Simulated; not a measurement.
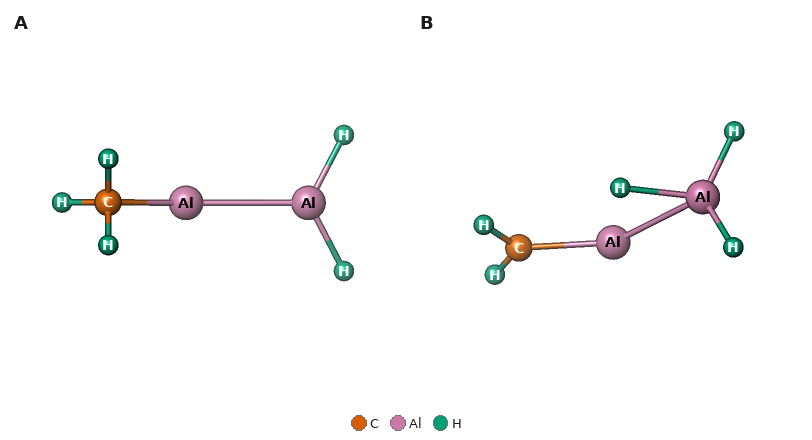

2 stationary structures of one formula. Charge 0, doublet. Geometries: PBE0-D4/def2-TZVP. Electronic energies: PBE0-D4/def2-TZVP, without zero-point energy. No frequency run is at hand to confirm each as a minimum. Each is one conformer, not always the lowest.

> Which is lowest in energy, and by how much?

A is lowest (Cs); B lies 1.359 eV above it (Cs).

Timing: of two timed runs behind this (PBE0-D4/def2-TZVP; inputs of 8 atoms), the shorter took 26 s of wall time and the longer 60 s, on 2 threads of Arm Neoverse V2. The hosts were shared with other jobs. The program was a development build.
